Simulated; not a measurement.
## Geometry relaxation, with input and output: WH3BrCl3OF (part 1 of 2)

WH3BrCl3OF, computed with RKS PBE/def2-SVP.

The input holds or restrains some coordinates. It belongs to a series of runs on one base structure; here: pulled along the bonds that form and break, towards end B. Figures and captions count atoms from 1; the log counts them from 0 in places.

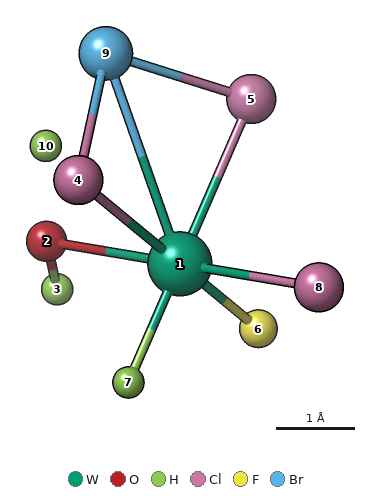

Fig. 1: The input geometry (ball-and-stick view, seen at a tilt; atoms are numbered from 1 in the order of the input). Sticks mark near contacts. Bond lengths as drawn: Br–Cl 2.13 to 2.22 Å, Br–W 2.87 Å, Cl–W 2.39 Å, F–W 1.85 Å, H–O 1.01 Å, H–W 1.72 Å and O–W 2.29 Å.

**Input file**
```yaml
crystal:
  periodic: [false, false, false]
  atoms:
    - { symbol: W, position_ang: [0.0, 0.0, 0.0] }
    - { symbol: O, position_ang: [0.0, 0.0, 2.29] }
    - { symbol: H, position_ang: [-0.9095, -0.2814, 2.6271] }
    - { symbol: Cl, position_ang: [2.39, 0.0, 0.0] }
    - { symbol: Cl, position_ang: [0.0, 2.39, 0.0] }
    - { symbol: F, position_ang: [-1.85, 0.0, 0.0] }
    - { symbol: H, position_ang: [0.0, -1.72, 0.0] }
    - { symbol: Cl, position_ang: [0.0, 0.0, -2.39] }
    - { symbol: Br, position_ang: [1.8861, 1.9648, 0.905] }
    - { symbol: H, position_ang: [0.9076, 0.9455, 2.1267] }
basis:
  gaussian: { orbitals: def2-SVP }
hamiltonian:
  xc: pbe
relax:
  f_tol: 0.15
  max_steps: 25
  restrain:
    - { distance: [0, 8], at: 2.57, k: 30.0 }
    - { distance: [9, 1], at: 1.01, k: 30.0 }
    - { distance: [0, 1], at: 3.14, k: 30.0 }
    - { distance: [9, 8], at: 2.75, k: 30.0 }
output:
  orbitals: {}
```

Hardware: 4 threads of Arm Neoverse V1, 24 GiB of memory available, shared host.

Command:
```bash
dft run input.yaml --threads 4 --pin off --max-ram 5120MiB --backend cpu --events-out ev --progress --plain --runs-dir out
```

**Log**
```
The last accepted step is kept in [file] (removed where the run ends without a failure and the disk answers)
Engine: dft, aarch64-unknown-linux-gnu
Functional definition: PBE
  parameter kappa = 0.804
  parameter beta = 0.06672455060314922
  exchange = pbe_x(kappa = kappa, mu = beta*pi^2/3)
  correlation = pbe_c(beta = beta)
1702 factors; their error is unknown
mean field evaluation 1: about -114165.0301 eV, gradient 9.9e1 eV
mean field evaluation 2: about -112933.1416 eV, gradient 5.8e2 eV
mean field evaluation 4: about -114097.3286 eV, gradient 2.3e2 eV
mean field evaluation 8: about -114194.7274 eV, gradient 1.8e1 eV
mean field evaluation 16: about -114196.0659 eV, gradient 5.1e-2 eV
mean field evaluation 32: about -114196.0660 eV, gradient 2.5e-6 eV
mean field evaluation 64: about -114192.3974 eV, gradient 8.9e0 eV
mean field -114196.06601845 eV, -4196.6280213044 hartree, gradient 2.5e-6 eV, S^2 0.000000; 8 other end points of the search recorded, 0 dependent functions left out
the calculation of the forces begins
reference -114196.06608642 eV, -4196.6280238024 hartree; 60, 60 occupied and 101, 101 virtual orbitals, 1702 factors
relax step   1: F+E_penalty+E_count = -114196.06601845 eV  Δ(F+E_penalty+E_count) = +0.000e0 eV  max|allowed force component| = 7.824e0 eV/Å  E_restraint = 25.30783010 eV  max|allowed force component, restraints' pulls added| = 2.283e1 eV/Å  Δτ_max = 0.0000 Å  (332 SCF iters, accepted)
  distance W 0 - Br 8 = 2.8700 Å
  distance H 9 - O 1 = 1.3207 Å
  distance W 0 - O 1 = 2.2900 Å
  distance H 9 - Br 8 = 1.8679 Å
these checks for a lower state are left out or cut short: starts, cluster_reference, orbital_swaps, neighbouring_geometries, increment
1702 factors; their error is unknown
mean field evaluation 96: about -114197.4234 eV, gradient 1.9e-5 eV
mean field -114197.42342746 eV, -4196.6779051655 hartree, gradient 3.2e-5 eV, S^2 0.000000; 0 other end points of the search recorded, 0 dependent functions left out
[... from here on the field's lines of each further geometry are left out, up to the last ...]
relax step   2: F+E_penalty+E_count = -114197.42342746 eV  Δ(F+E_penalty+E_count) = -1.357e0 eV  max|allowed force component| = 6.686e0 eV/Å  E_restraint = 11.99831942 eV  max|allowed force component, restraints' pulls added| = 1.500e1 eV/Å  Δτ_max = 0.1948 Å  (59 SCF iters, accepted)
relax step   3: F+E_penalty+E_count = -114198.87361124 eV  Δ(F+E_penalty+E_count) = -1.450e0 eV  max|allowed force component| = 5.924e0 eV/Å  E_restraint = 4.28169927 eV  max|allowed force component, restraints' pulls added| = 9.788e0 eV/Å  Δτ_max = 0.1948 Å  (53 SCF iters, accepted)
relax step   4: F+E_penalty+E_count = -114200.90055878 eV  Δ(F+E_penalty+E_count) = -2.027e0 eV  max|allowed force component| = 3.675e0 eV/Å  E_restraint = 0.66196888 eV  max|allowed force component, restraints' pulls added| = 4.082e0 eV/Å  Δτ_max = 0.1969 Å  (50 SCF iters, accepted)
relax step   5: F+E_penalty+E_count = -114202.51093692 eV  Δ(F+E_penalty+E_count) = -1.610e0 eV  max|allowed force component| = 1.932e0 eV/Å  E_restraint = 0.04573779 eV  max|allowed force component, restraints' pulls added| = 1.932e0 eV/Å  Δτ_max = 0.1948 Å  (50 SCF iters, accepted)
relax step   6: F+E_penalty+E_count = -114203.49594802 eV  Δ(F+E_penalty+E_count) = -9.850e-1 eV  max|allowed force component| = 8.874e-1 eV/Å  E_restraint = 0.02199246 eV  max|allowed force component, restraints' pulls added| = 8.718e-1 eV/Å  Δτ_max = 0.1947 Å  (48 SCF iters, accepted)
relax step   7: F+E_penalty+E_count = -114203.89571753 eV  Δ(F+E_penalty+E_count) = -3.998e-1 eV  max|allowed force component| = 2.064e0 eV/Å  E_restraint = 0.02465200 eV  max|allowed force component, restraints' pulls added| = 2.348e0 eV/Å  Δτ_max = 0.1910 Å  (46 SCF iters, accepted)
relax step   8: F+E_penalty+E_count = -114204.07972695 eV  Δ(F+E_penalty+E_count) = -1.840e-1 eV  max|allowed force component| = 1.673e0 eV/Å  E_restraint = 0.01325488 eV  max|allowed force component, restraints' pulls added| = 1.676e0 eV/Å  Δτ_max = 0.2000 Å  (41 SCF iters, accepted)
relax step   9: F+E_penalty+E_count = -114204.26961219 eV  Δ(F+E_penalty+E_count) = -1.899e-1 eV  max|allowed force component| = 8.826e-1 eV/Å  E_restraint = 0.00750847 eV  max|allowed force component, restraints' pulls added| = 6.255e-1 eV/Å  Δτ_max = 0.1964 Å  (40 SCF iters, accepted)
relax step  10: F+E_penalty+E_count = -114204.42504745 eV  Δ(F+E_penalty+E_count) = -1.554e-1 eV  max|allowed force component| = 8.186e-1 eV/Å  E_restraint = 0.00861975 eV  max|allowed force component, restraints' pulls added| = 6.916e-1 eV/Å  Δτ_max = 0.2000 Å  (40 SCF iters, accepted)
relax step  11: F+E_penalty+E_count = -114204.51766870 eV  Δ(F+E_penalty+E_count) = -9.262e-2 eV  max|allowed force component| = 7.808e-1 eV/Å  E_restraint = 0.00851496 eV  max|allowed force component, restraints' pulls added| = 6.074e-1 eV/Å  Δτ_max = 0.1948 Å  (39 SCF iters, accepted)
relax step  12: F+E_penalty+E_count = -114204.59487194 eV  Δ(F+E_penalty+E_count) = -7.720e-2 eV  max|allowed force component| = 7.970e-1 eV/Å  E_restraint = 0.00928080 eV  max|allowed force component, restraints' pulls added| = 5.212e-1 eV/Å  Δτ_max = 0.2000 Å  (40 SCF iters, accepted)
relax step  13: F+E_penalty+E_count = -114204.61805082 eV  Δ(F+E_penalty+E_count) = -2.318e-2 eV  max|allowed force component| = 1.044e0 eV/Å  E_restraint = 0.00722519 eV  max|allowed force component, restraints' pulls added| = 8.917e-1 eV/Å  Δτ_max = 0.1981 Å  (40 SCF iters, accepted)
relax step  14: F+E_penalty+E_count = -114204.63062432 eV  Δ(F+E_penalty+E_count) = -1.257e-2 eV  max|allowed force component| = 1.081e0 eV/Å  E_restraint = 0.00877082 eV  max|allowed force component, restraints' pulls added| = 1.006e0 eV/Å  Δτ_max = 0.1715 Å  (41 SCF iters, accepted)
relax step  15: F+E_penalty+E_count = -114204.63244891 eV  Δ(F+E_penalty+E_count) = -1.825e-3 eV  max|allowed force component| = 1.104e0 eV/Å  E_restraint = 0.01185149 eV  max|allowed force component, restraints' pulls added| = 9.690e-1 eV/Å  Δτ_max = 0.1858 Å  (41 SCF iters, rejected (line search))
the calculation of the forces begins
reference -114204.66923597 eV, -4196.9441837168 hartree; 60, 60 occupied and 101, 101 virtual orbitals, 1702 factors
relax step  16: F+E_penalty+E_count = -114204.66916804 eV  Δ(F+E_penalty+E_count) = -3.854e-2 eV  max|allowed force component| = 7.384e-1 eV/Å  E_restraint = 0.01355395 eV  max|allowed force component, restraints' pulls added| = 1.449e-1 eV/Å  Δτ_max = 0.0929 Å  (35 SCF iters, accepted)
  distance W 0 - Br 8 = 2.5497 Å
  distance H 9 - O 1 = 0.9931 Å
  distance W 0 - O 1 = 3.1256 Å
  distance H 9 - Br 8 = 2.7501 Å
1702 factors; their error is unknown
mean field evaluation 224: about -114204.7947 eV, gradient 6.7e-1 eV
```

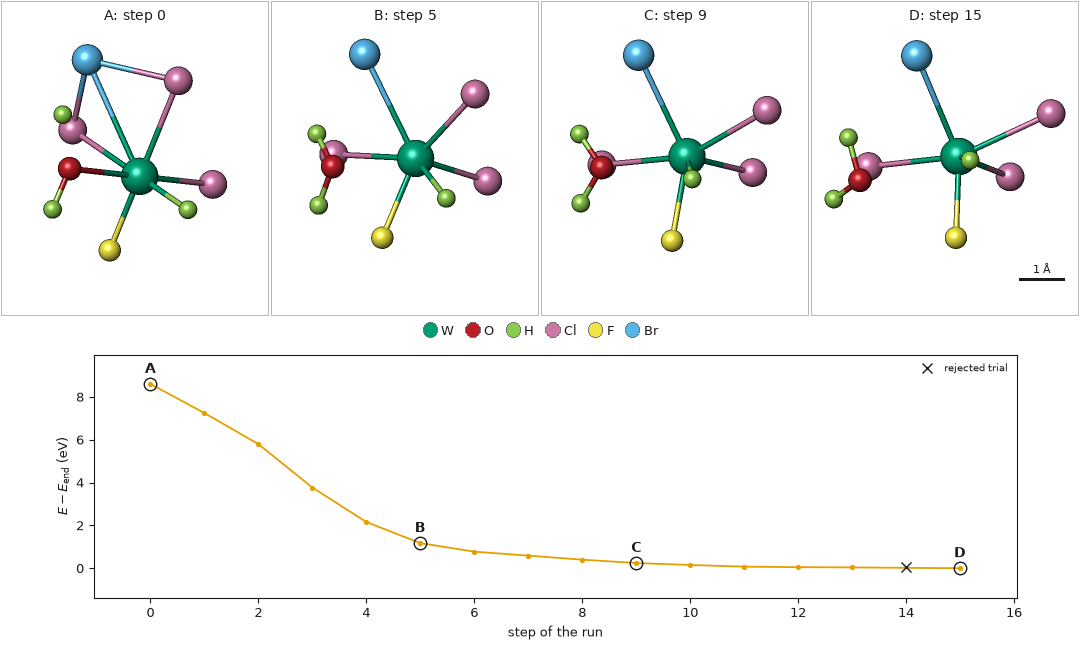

Fig. 2: Frames of the restrained relaxation (ball-and-stick view, seen at a tilt) above the curves, on which the letters mark them (the first geometry is step 0 here and step 1 in the log).

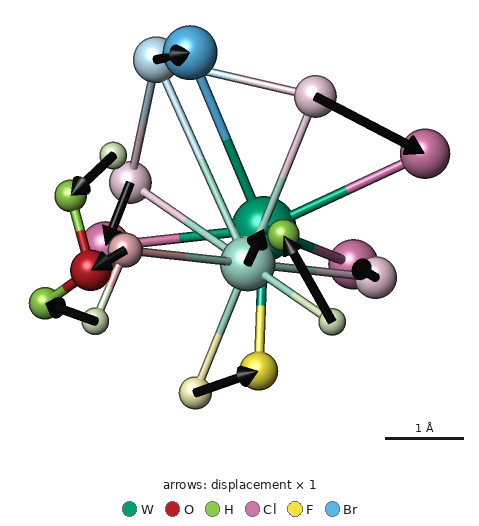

Fig. 3: Start (faint) and end (solid) with the displacements as black arrows, at true length (ball-and-stick view, seen at a tilt). The two geometries are laid on each other by the best rigid fit. The energy falls by 8.603 eV in 15 geometry steps. Largest force component: 7.8 eV/Å at the start, 0.74 eV/Å at the end. The line search rejected the trial step at point 14 (counted from 0) and went back. Cl4 moves most after the best rigid fit: 1.63 Å. Largest moves by element: Cl 1.63 Å, H 1.30 Å, F 1.00 Å, Br 0.67 Å, W 0.60 Å, O 0.53 Å. Distances before and after: Cl5–Br9 2.135 → 3.282 Å, Cl4–Br9 2.221 → 3.285 Å, W1–O2 2.290 → 3.126 Å, O2–H10 1.321 → 0.993 Å. New bonds form: O2–H10 (1.32 → 0.99 Å). Bonds break: Cl4–Br9 (2.22 → 3.29 Å), Cl5–Br9 (2.13 → 3.28 Å), W1–O2 (2.29 → 3.13 Å). Among the angles that change: Cl4–W1–F6 180.0° → 112.6°, Cl4–W1–Cl5 90.0° → 156.9°, H7–W1–Br9 133.2° → 79.9°. (Atoms are counted from 1 in the order of the input.)

```
mean field -114204.66916804 eV, -4196.9441812205 hartree, gradient 1.2e-5 eV, S^2 0.000000; 1 other end points of the search recorded, 0 dependent functions left out
the calculation of the forces begins
reference -114204.66923597 eV, -4196.9441837168 hartree; 60, 60 occupied and 101, 101 virtual orbitals, 1702 factors
Total energy: -114204.66923597 eV, -4196.9441837168 hartree
Atom 0 at     0.402189     0.263855    -0.348556 Å, force     0.266269     0.315614     0.738397 eV/Å
Atom 1 at    -0.372001     0.104050     2.675416 Å, force     0.429589     0.499547    -0.288715 eV/Å
Atom 2 at    -1.148396     0.690249     2.544610 Å, force     0.082404    -0.061293     0.001216 eV/Å
Atom 3 at     2.204911    -0.943464    -1.247548 Å, force     0.036603    -0.016695    -0.007724 eV/Å
Atom 4 at    -0.889912     2.151110     0.147772 Å, force    -0.015899     0.010941    -0.014279 eV/Å
Atom 5 at    -1.134474    -0.775568    -0.159669 Å, force     0.017658     0.002489    -0.009909 eV/Å
Atom 6 at     0.866087    -0.961697     0.709999 Å, force     0.022793    -0.044660     0.014439 eV/Å
Atom 7 at    -0.069618     0.537707    -2.604482 Å, force    -0.009762     0.001834    -0.007740 eV/Å
Atom 8 at     2.213372     1.476329     0.974551 Å, force    -0.421191    -0.291545    -0.321019 eV/Å
Atom 9 at     0.352042     0.756329     2.866706 Å, force    -0.408464    -0.416230    -0.104666 eV/Å
Dipole moment:    -0.083721     0.259600     0.340696 e Å
```

**Trajectory as extended XYZ (Å, eV, eV/Å), 16 frames, from step=1 to step=16**
```
10
Properties=species:S:1:pos:R:3:forces:R:3 step=1 energy=-114196.06602
W     0.0000    0.0000    0.0000    1.1893  -0.5914  -0.1714
O     0.0000    0.0000    2.2900    0.9897   0.3676  -2.1456
H    -0.9095   -0.2814    2.6271    1.2492   1.2200   0.0472
Cl    2.3900    0.0000    0.0000    1.7655  -6.5615  -3.4591
Cl    0.0000    2.3900    0.0000   -7.6412   3.7692  -4.0092
F    -1.8500    0.0000    0.0000   -0.6882  -0.3264   0.3052
H     0.0000   -1.7200    0.0000    0.0120  -0.2203   0.2838
Cl    0.0000    0.0000   -2.3900   -0.0818  -0.2286   0.8137
Br    1.8861    1.9648    0.9050    5.0866   3.5102   7.8243
H     0.9076    0.9455    2.1267   -1.8810  -0.9389   0.5110
10
Properties=species:S:1:pos:R:3:forces:R:3 step=2 energy=-114197.42343
W     0.0558    0.0543   -0.1236    0.5882  -0.3932   1.3934
O     0.0259    0.0093    2.4298    2.4150   0.4841  -2.4219
H    -0.9086   -0.2712    2.6335    0.8692   1.5729   0.0741
Cl    2.4102   -0.0565   -0.0335    1.7932  -6.1052  -2.8962
Cl   -0.0625    2.4282   -0.0365   -6.6861   3.4977  -2.9674
F    -1.8398   -0.0028    0.0021    0.6383  -0.3356   0.2351
H     0.0008   -1.7177    0.0021   -0.0422   0.5041   0.2766
Cl   -0.0005   -0.0020   -2.3934    0.0161  -0.1978  -0.2821
Br    1.9477    2.0174    0.8326    3.4241   2.5231   5.5102
H     0.7952    0.8399    2.2456   -3.0156  -1.5502   1.0780
```

Timing: the PBE/def2-SVP relaxation behind this (10 atoms in its input) took 73 s on 4 threads of Arm Neoverse V1. The machine was shared, and the program was a development build.
